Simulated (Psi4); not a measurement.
# B3LYP/6-31G(d) (Cartesian functions) run of CBrClF2 (SMILES FC(F)(Cl)Br)

What is the vertical singlet–triplet gap of CBrClF2 at B3LYP/6-31G* (Cartesian functions)? 

The calculation is run with Psi4 1.11.

1 further run of the same task is left out (set aside as unsound or not needed).

### Step 1. The structure to begin with

CBrClF2: 5 atoms, total charge 0, spin state singlet. As SMILES, `FC(F)(Cl)Br`. The coordinates come from a PBE0-D4/def2-TZVP relaxation.

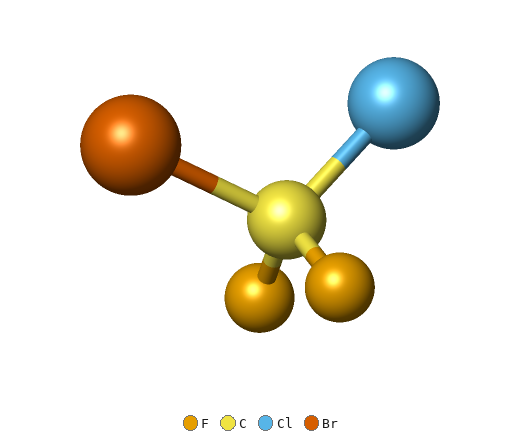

The structure, seen from a chosen angle (fluorine amber, carbon yellow, chlorine blue, bromine orange).

### Step 2. The energy at B3LYP/6-31G(d) (Cartesian functions)

Contents of cbrclf2.xyz:

```xyz
5
CBrClF2
F     -1.109500     0.024800     0.813100
C     -0.019800    -0.087100     0.067100
F      0.823600    -0.897500     0.690400
Cl    -0.444800    -0.770600    -1.492300
Br     0.800400     1.656800    -0.119700
```

Contents of calc.py:

```python
import psi4

psi4.set_memory(1600000000)
psi4.set_num_threads(1)
psi4.set_output_file('run.log', False)

with open('cbrclf2.xyz') as f:
    atoms = ''.join(f.readlines()[2:])
m = psi4.geometry('0 1\n' + atoms + 'symmetry c1')

psi4.set_options({
    'reference': 'rks',
    'puream': False,
    'e_convergence': 1e-09,
    'd_convergence': 1e-08,
    'scf_type': 'pk',
    'dft_radial_points': 99,
    'dft_spherical_points': 590,
})

energy_value, wavefunction = psi4.energy("b3lyp/6-31G*", molecule=m, return_wfn=True)
psi4.oeprop(wavefunction, "QUADRUPOLE", "LOWDIN_CHARGES", "DIPOLE", title="B3LYP")
print('E =', round(energy_value, 9))
```

On the command line:

```sh
python calc.py
```

run.log:

```text
[...]
  Running in c1 symmetry.
[...]
  Nuclear repulsion =  442.820372606115598
[...]
  Multiplicity = 1
[...]
  Nalpha       = 38
  Nbeta        = 38
[...]
    Number of basis functions: 99
[...]
   @RKS iter   1: -3271.45688573118969   -1.12698e+00   1.70312e-02 DIIS/ADIIS
[...]
   @RKS iter  11: -3271.84270032516861   -1.13687e-11   7.73533e-09 DIIS
[...]
    Orbital Energies [Eh]
    ---------------------
    Doubly Occupied:
       1A   -482.888626     2A   -101.579620     3A    -62.547629
       4A    -56.368938     5A    -56.364825     6A    -56.364794
       7A    -24.761212     8A    -24.761195     9A    -10.471634
      10A     -9.498432    11A     -8.735231    12A     -7.262774
      13A     -7.251973    14A     -7.251949    15A     -6.566409
      16A     -6.552058    17A     -6.551983    18A     -2.659803
      19A     -2.655719    20A     -2.655672    21A     -2.644295
      22A     -2.644293    23A     -1.323771    24A     -1.255824
      25A     -0.906143    26A     -0.824216    27A     -0.690706
      28A     -0.607804    29A     -0.573656    30A     -0.565723
      31A     -0.473688    32A     -0.458136    33A     -0.448571
      34A     -0.389588    35A     -0.360278    36A     -0.353658
[...]
  @RKS Final Energy: -3271.84270032516861
   => Energetics <=
    Nuclear Repulsion Energy =            442.8203726061155976
    One-Electron Energy =               -5428.6101559380858816
    Two-Electron Energy =                1831.3974550077489312
    DFT Exchange-Correlation Energy =    -117.4503720009469703
    Empirical Dispersion Energy =           0.0000000000000000
    VV10 Nonlocal Energy =                  0.0000000000000000
    Total Energy =                      -3271.8427003251681526
[...]
 Multipole Moments:
 ------------------------------------------------------------------------------------
     Multipole            Electronic (a.u.)      Nuclear  (a.u.)        Total (a.u.)
 ------------------------------------------------------------------------------------
 L = 1.  Multiply by 2.5417464519 to convert [e a0] to [Debye]
 Dipole X            :          3.2027015           -3.1939922            0.0087093
 Dipole Y            :          6.5542704           -6.5277721            0.0264983
 Dipole Z            :          1.1931524           -1.2539933           -0.0608409
 Magnitude           :                                                    0.0669300
 L = 2.  Multiply by 1.3450342976 to convert [e a0^2] to [Debye ang]
 Quadrupole XX       :       -172.9817409          138.7681716          -34.2135693
 Quadrupole XY       :       -131.0657027          131.7551637            0.6894610
[...]
```

The script printed:

```text
E = -3271.842700325
```

Wall time 11 s (1 thread of Intel Xeon Platinum 8488C (Sapphire Rapids), shared host); peak memory 0.7 GiB.

### Step 3. The triplet at the same level

Contents of job.py:

```python
import psi4

psi4.set_memory(1600000000)
psi4.set_num_threads(1)
psi4.set_output_file('cbrclf2.out', False)

molecule = psi4.geometry("""
0 3
F     -1.109500     0.024800     0.813100
C     -0.019800    -0.087100     0.067100
F      0.823600    -0.897500     0.690400
Cl    -0.444800    -0.770600    -1.492300
Br     0.800400     1.656800    -0.119700
symmetry c1
""")

options = {'reference': 'uks', 'puream': False, 'e_convergence': 1e-09, 'd_convergence': 1e-08, 'scf_type': 'pk', 'dft_radial_points': 99, 'dft_spherical_points': 590, 'maxiter': 200}
psi4.set_options(options)

result, w = psi4.energy("b3lyp/6-31G*", return_wfn=True)
print(f'b3lyp/6-31G* energy: {result:.10f} Eh')
```

On the command line:

```sh
python job.py
```

cbrclf2.out:

```text
[...]
  Running in c1 symmetry.
[...]
  Nuclear repulsion =  442.820372606115598
[...]
  Multiplicity = 3
[...]
  Nalpha       = 39
  Nbeta        = 37
[...]
    Number of basis functions: 99
[...]
   @UKS iter   1: -3271.25857027784195   -9.28664e-01   1.69410e-02 ADIIS/DIIS
[...]
   @UKS iter  17: -3271.64976526245528    4.54747e-13   9.41071e-09 DIIS
[...]
   @S^2 Observed:                2.003661314E+00
[...]
    Orbital Energies [Eh]
    ---------------------
    Alpha Occupied:
       1A   -482.926029     2A   -101.582169     3A    -62.583413
       4A    -56.406082     5A    -56.402135     6A    -56.399666
       7A    -24.738409     8A    -24.738394     9A    -10.385026
      10A     -9.499809    11A     -8.772886    12A     -7.262678
      13A     -7.257392    14A     -7.252678    15A     -6.604528
      16A     -6.593805    17A     -6.585912    18A     -2.697848
      19A     -2.696151    20A     -2.690138    21A     -2.682334
      22A     -2.681974    23A     -1.300858    24A     -1.233470
      25A     -0.905579    26A     -0.854462    27A     -0.679684
      28A     -0.584415    29A     -0.565970    30A     -0.556913
      31A     -0.456877    32A     -0.448859    33A     -0.430487
      34A     -0.397691    35A     -0.385279    36A     -0.355604
[...]
  @UKS Final Energy: -3271.64976526245528
   => Energetics <=
    Nuclear Repulsion Energy =            442.8203726061155976
    One-Electron Energy =               -5427.9773039939273076
    Two-Electron Energy =                1830.9948835668144511
    DFT Exchange-Correlation Energy =    -117.4877174414582015
    Empirical Dispersion Energy =           0.0000000000000000
    VV10 Nonlocal Energy =                  0.0000000000000000
    Total Energy =                      -3271.6497652624552757
[...]
 Multipole Moments:
 ------------------------------------------------------------------------------------
     Multipole            Electronic (a.u.)      Nuclear  (a.u.)        Total (a.u.)
 ------------------------------------------------------------------------------------
 L = 1.  Multiply by 2.5417464519 to convert [e a0] to [Debye]
 Dipole X            :          3.2812095           -3.1939922            0.0872173
 Dipole Y            :          6.7100177           -6.5277721            0.1822457
 Dipole Z            :          1.2593751           -1.2539933            0.0053818
 Magnitude           :                                                    0.2021121
[...]
```

The script printed:

```text
b3lyp/6-31G* energy: -3271.6497652625 Eh
```

Run time: 22 s. Hardware: 1 thread of Intel Xeon Platinum 8488C (Sapphire Rapids), shared host; peak memory 0.7 GiB.

### Step 4. Results

At B3LYP/6-31G* (Cartesian functions):

| quantity | value |
| --- | --- |
| singlet: total energy | -3271.84270 Eh |
| singlet: dipole moment | 0.17 D |
| singlet: HOMO energy | -8.46 eV |
| singlet: LUMO energy | -1.51 eV |
| singlet: HOMO–LUMO gap | 6.94 eV |
| triplet: total energy | -3271.64977 Eh |
| triplet: dipole moment | 0.51 D |
| triplet: HOMO energy (highest over α and β) | -3.39 eV |
| triplet: ⟨S²⟩ | 2.004 |
| vertical energy of the triplet above the singlet | 5.250 eV |

What this shows: At this shape the triplet lies 5.25 eV (507 kJ/mol) above the singlet.
